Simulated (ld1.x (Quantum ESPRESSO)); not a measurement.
# A TM potential for erbium, from input to tests

Task: generate the file, and judge it by its errors in other configurations, its logarithmic derivatives, its ghosts and its cutoff.

Method: ld1.x (Quantum ESPRESSO) 7.5, LDA (PW92), scalar-relativistic.

15 further runs of the same task are left out: 8 that didn't finish, 7 set aside as unsound or not needed.

### 1 The atom and the settings

Typed settings, in words:

| Quantity | Value |
| --- | --- |
| element | erbium (Er, Z = 68) |
| type | norm-conserving Troullier–Martins (Kleinman–Bylander form) |
| frozen core | [Kr] 4d10 |
| valence charge | 22 |
| reference configuration | 4f12 5s2 5p6 5d0 6s2 6p0 |
| partial waves | 5p (bound): rc 1.75 bohr; 5d (bound, empty): rc 3.90 bohr; 4f (bound): rc 0.90 bohr; 5s (bound): rc 1.20 bohr |
| occupied shells without a wave | 6s |
| local potential | the s channel |
| core correction | Bessel-smoothed model core inside 0.95 bohr |

The nodes and maxima of the atom's own shells, from an earlier all-electron run, set the scale for the radii.

All-electron outer shells of the reference configuration (LDA (PW92), scalar-relativistic, ld1.x):

```json
{"shell": "4p", "level (eV)": "-313.93", "outermost node (bohr)": "0.27", "outermost maximum (bohr)": "0.49"}
{"shell": "4d", "level (eV)": "-165.20", "outermost node (bohr)": "0.25", "outermost maximum (bohr)": "0.51"}
{"shell": "5s", "level (eV)": "-52.02", "outermost node (bohr)": "0.60", "outermost maximum (bohr)": "1.11"}
{"shell": "5p", "level (eV)": "-26.53", "outermost node (bohr)": "0.65", "outermost maximum (bohr)": "1.28"}
{"shell": "6s", "level (eV)": "-3.99", "outermost node (bohr)": "1.52", "outermost maximum (bohr)": "3.30"}
{"shell": "4f", "level (eV)": "-3.36", "outermost node (bohr)": "–", "outermost maximum (bohr)": "0.51"}
{"shell": "6p", "level (eV)": "-1.18", "outermost node (bohr)": "1.87", "outermost maximum (bohr)": "4.74"}
{"shell": "5d", "level (eV)": "-1.08", "outermost node (bohr)": "0.73", "outermost maximum (bohr)": "2.13"}
```

### 2 Generating the potential

Input file Er.in:

```
 &input
   title='Er', zed=68., rel=1, dft='PW', iswitch=3,
   config='[Xe] 4f12 5d0 6s2 6p0',
   nld=4, rlderiv=4.25, eminld=-6.0, emaxld=5.0, deld=0.02
 /
 &inputp
   pseudotype=2, tm=.true., lloc=0,
   nlcc=.true., new_core_ps=.true., rcore=0.95,
   file_pseudopw='Er.UPF', file_wfcaegen='ae.wfc', file_wfcncgen='nc.wfc', file_beta='beta', file_chi='chi'
 /
4
5P  2  1   6.00   0.00  1.75  1.75  0.0
5D  3  2   0.00   0.00  3.90  3.90  0.0
4F  4  3  12.00   0.00  0.90  0.90  0.0
5S  1  0   2.00   0.00  1.20  1.20  0.0
 &test
   configts(1)='4f12 5s2 5p6 5d0 6s2 6p0'
 /
```

Command:

```sh
$ ld1.x < Er.in > Er.out
```

The output, Er.out (without the banner and most projector matrices):

```text
     Program LD1 v.7.5
     --------------------------- All-electron run ----------------------------

     Er
     scalar relativistic calculation

     atomic number is 68.00
     dft =PW   lsd =0 sic =0 latt =0  beta=0.20 tr2=1.0E-14
     Exchange-correlation= PW
                           (   1   4   0   0   0   0   0)
     mesh =1267 r(mesh) = 100.03222 a.u. xmin = -7.00 dx = 0.01250
     1 Ry =  13.60569312 eV, c = 137.03599908

     n l     nl                  e(Ry)          e(Ha)          e(eV)
     1 0     1S 1( 2.00)     -4213.3430     -2106.6715    -57325.4523
     2 0     2S 1( 2.00)      -707.9059      -353.9529     -9631.5498
     2 1     2P 1( 6.00)      -626.3537      -313.1768     -8521.9759
     3 0     3S 1( 2.00)      -158.5735       -79.2868     -2157.5024
     3 1     3P 1( 6.00)      -133.7693       -66.8847     -1820.0246
     4 0     4S 1( 2.00)       -31.2352       -15.6176      -424.9764
     4 1     4P 1( 6.00)       -23.0735       -11.5367      -313.9309
     3 2     3D 1(10.00)      -102.6669       -51.3335     -1396.8545
     5 0     5S 1( 2.00)        -3.8237        -1.9118       -52.0237
     5 1     5P 1( 6.00)        -1.9498        -0.9749       -26.5290
     4 2     4D 1(10.00)       -12.1420        -6.0710      -165.2007
     4 3     4F 1(12.00)        -0.2467        -0.1234        -3.3571
     5 2     5D 1( 0.00)        -0.0793        -0.0396        -1.0783
     6 0     6S 1( 2.00)        -0.2929        -0.1465        -3.9857
     6 1     6P 1( 0.00)        -0.0869        -0.0434        -1.1821

     final scf error:  4.8E-16 reached in  33 iterations

     Etot =  -26156.218164 Ry,  -13078.109082 Ha, -355873.477592 eV

     Ekin =   28354.541356 Ry,   14177.270678 Ha,  385783.188329 eV
     Encl =  -64212.190631 Ry,  -32106.095316 Ha, -873651.360485 eV
     Eh   =   10240.155640 Ry,    5120.077820 Ha,  139324.415164 eV
     Exc  =    -538.724528 Ry,    -269.362264 Ha,   -7329.720600 eV

     normalization and overlap integrals

     s(1S/1S) =  1.000000  <r> =   0.0204  <r2> =    0.0006  r(max) =   0.0128
     s(2S/2S) =  1.000000  <r> =   0.0865  <r2> =    0.0088  r(max) =   0.0728
     s(2P/2P) =  1.000000  <r> =   0.0767  <r2> =    0.0072  r(max) =   0.0596
     s(3S/3S) =  1.000000  <r> =   0.2256  <r2> =    0.0581  r(max) =   0.2081
     s(3P/3P) =  1.000000  <r> =   0.2247  <r2> =    0.0585  r(max) =   0.2030
     s(4S/4S) =  1.000000  <r> =   0.5084  <r2> =    0.2919  r(max) =   0.4750
     s(4P/4P) =  1.000000  <r> =   0.5394  <r2> =    0.3312  r(max) =   0.4931
     s(3D/3D) =  1.000000  <r> =   0.2039  <r2> =    0.0488  r(max) =   0.1662
     s(5S/5S) =  1.000000  <r> =   1.2525  <r2> =    1.7697  r(max) =   1.1113
     s(5P/5P) =  1.000000  <r> =   1.4986  <r2> =    2.5675  r(max) =   1.2751
     s(4D/4D) =  1.000000  <r> =   0.5840  <r2> =    0.3963  r(max) =   0.5120
     s(4F/4F) =  1.000001  <r> =   0.8323  <r2> =    0.9759  r(max) =   0.5056
     s(5D/5D) =  1.000000  <r> =   3.5344  <r2> =   16.2915  r(max) =   2.1287
     s(6S/6S) =  1.000000  <r> =   3.9623  <r2> =   17.9335  r(max) =   3.2969
     s(6P/6P) =  1.000000  <r> =   5.7727  <r2> =   38.5593  r(max) =   4.7374

     ------------------------ End of All-electron run ------------------------

     --------------------- Generating NC pseudopotential ---------------------

      Generating local pot.: lloc=0, matching radius rcloc =   1.2000

      Computing core charge for nlcc:

       r > 0.96 : true rho core
      Core charge pseudized with two Bessel functions
      Integrated core pseudo-charge :  18.88

      Wfc   5P  rcut= 1.743  Using Troullier-Martins method

      Wfc   5D  rcut= 3.879  Using Troullier-Martins method

      Wfc   4F  rcut= 0.910  Using Troullier-Martins method

     ------------------- End of pseudopotential generation -------------------

     [... the all-electron block is printed once more ...]


     Computing logarithmic derivative in   4.25997
     Computing logarithmic derivative in   4.25997
     Computing the partial wave expansion
       no projector for channel:   0
     R is outside the sphere for l=    1 j= 0.00
     R is outside the sphere for l=    2 j= 0.00
     R is outside the sphere for l=    3 j= 0.00

     ---------------------- Testing the pseudopotential ----------------------

     Er
     scalar relativistic calculation

     atomic number is 68.00   valence charge is 22.00
     dft =PW   lsd =0 sic =0 latt =0  beta=0.20 tr2=1.0E-14
     mesh =1267 r(mesh) = 100.03222 xmin = -7.00 dx = 0.01250

     n l     nl             e AE (Ry)        e PS (Ry)    De AE-PS (Ry)
     4 3     4F   1(12.00)       -0.24675       -0.24662       -0.00012
     1 0     5S   1( 2.00)       -3.82367       -3.82373        0.00006
     2 1     5P   1( 6.00)       -1.94984       -1.94985        0.00001
     3 2     5D   1( 0.00)       -0.07925       -0.07925        0.00000
     2 0     6S   1( 2.00)       -0.29294       -0.29535        0.00240
     3 1     6P   1( 0.00)       -0.08688       -0.08735        0.00047

     eps = 1.9E-15  iter = 18

     Etot =  -26156.218164 Ry,  -13078.109082 Ha, -355873.477592 eV
     Etotps =  -436.850598 Ry,    -218.425299 Ha,   -5943.655170 eV

     Ekin =     500.130453 Ry,     250.065227 Ha,    6804.621466 eV
     Encl =    -715.063273 Ry,    -357.531637 Ha,   -9728.931458 eV
     Ehrt =     368.053794 Ry,     184.026897 Ha,    5007.626981 eV
     Ecxc =    -104.588076 Ry,     -52.294038 Ha,   -1422.993267 eV
     (Ecc =     -52.136686 Ry,     -26.068343 Ha,    -709.355745 eV)
     Epseu=    -485.383496 Ry,    -242.691748 Ha,   -6603.978892 eV

     ---------------------- End of pseudopotential test ----------------------
```

It took 3.2 s on 1 thread of Neoverse-V1, shared host. (Generation and the later configuration tests together.)

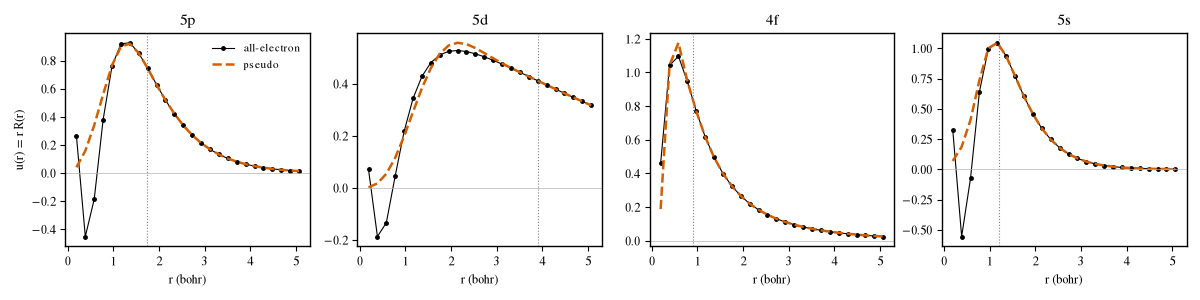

All-electron and pseudo partial waves (5p, 5d, 4f, 5s), with the matching radii dotted. The curves join 26 sampled radii, too few to resolve the innermost nodes.

(Continued in part 2 of 2.)
